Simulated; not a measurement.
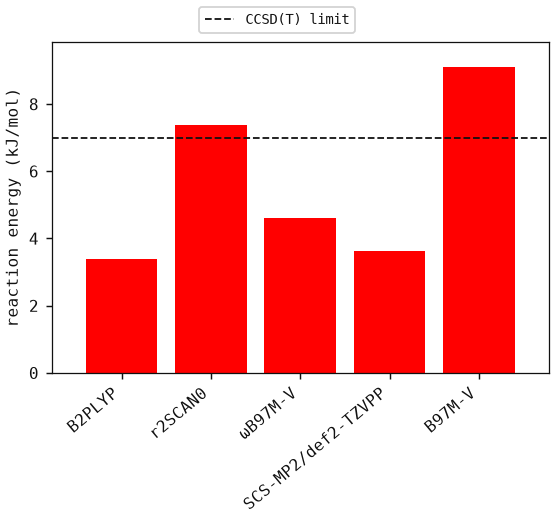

Electronic reaction energy of SiH₄S₂ (S[SiH2]S) + NH₃ (N) → SiNH₅S (N[SiH2]S) + H₂S (S) (SMILES in brackets) at several levels (functionals in def2-TZVPP unless a basis is named), isolated molecules at PBE0-D4 triple-zeta geometries, minima by their frequencies, no zero-point or thermal terms. The line is frozen-core CCSD(T) at the basis limit (MP2 extrapolated from triple and quadruple zeta, plus CCSD(T) less MP2 in a smaller set). B2PLYP holds a correlation term that converges slowly with the basis, so part of the distance to the limit is basis error. No dispersion term is added to B2PLYP and r2SCAN0. The distance of SCS-MP2/def2-TZVPP to the limit includes basis error.

What do zero-point energy and temperature add?

Answer. Zero-point change −8.1 kJ/mol; at 298.15 K and 1 bar the CCSD(T) limit plus thermal terms gives an enthalpy of reaction of −0.7 and a free energy of −3.6 kJ/mol (harmonic PBE0-D4 modes, ideal gas).

Which level comes closest to the line (CCSD(T) limit), and which misses most?

Answer. Closest r2SCAN0 (7.4 kJ/mol), against 7.0 kJ/mol; farthest B2PLYP (3.4 kJ/mol).
